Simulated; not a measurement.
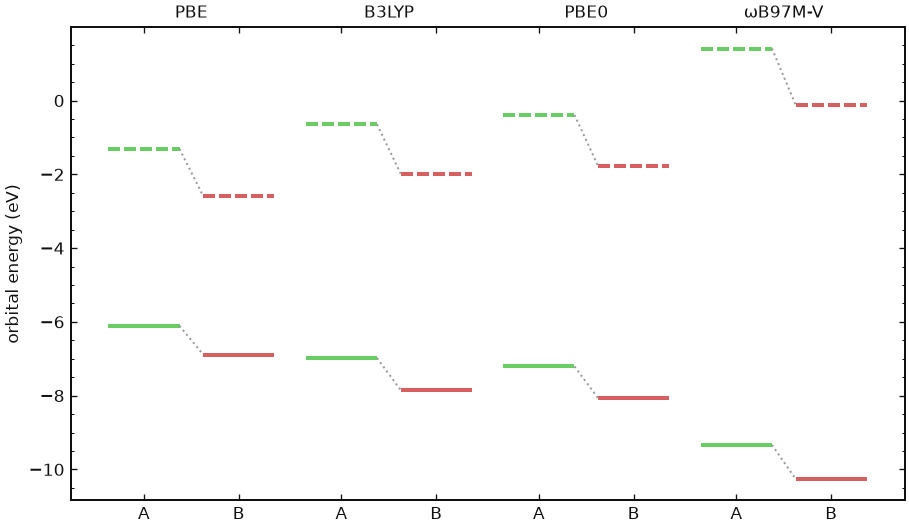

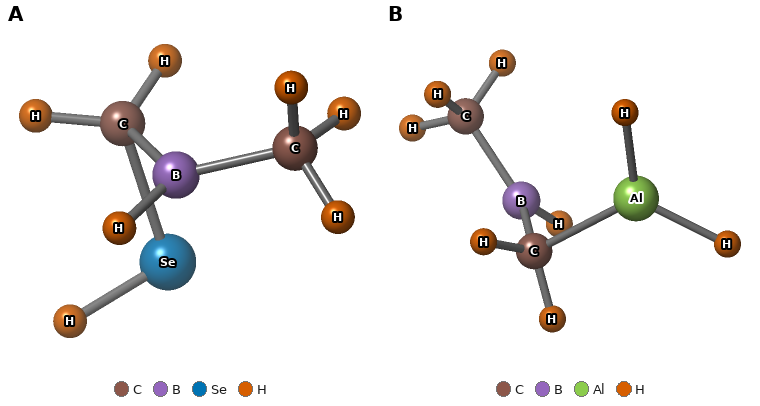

One change: A, C₂H₇BSe (SMILES CBC[SeH]), becomes B, C₂H₈AlB (SMILES CB[CH2][AlH2]). SeH on C is replaced by AlH₂. HOMO (solid) and LUMO (dashed) computed in def2-TZVPP at PBE0-D4/def2-TZVP geometries, both minima by their frequencies, gas phase. Empty levels above zero depend strongly on the basis.

### What does the change do to HOMO and LUMO?

PBE: the HOMO falls by 0.77 eV, the LUMO falls by 1.28 eV, and the separation goes from 4.80 to 4.30 eV. B3LYP: the HOMO falls by 0.87 eV, the LUMO falls by 1.34 eV, and the separation goes from 6.34 to 5.87 eV. PBE0: the HOMO falls by 0.86 eV, the LUMO falls by 1.39 eV, and the separation goes from 6.82 to 6.29 eV. ωB97M-V: the HOMO falls by 0.92 eV, the LUMO falls by 1.53 eV, and the separation goes from 10.75 to 10.14 eV.

### Do the functionals agree on the effect?

They agree on the direction for both levels; the HOMO shift lies between −0.92 and −0.77 eV and the LUMO shift between −1.53 and −1.28 eV, while the separations themselves differ by up to 5.9 eV between functionals.

Caveats: one conformer of each flexible molecule.
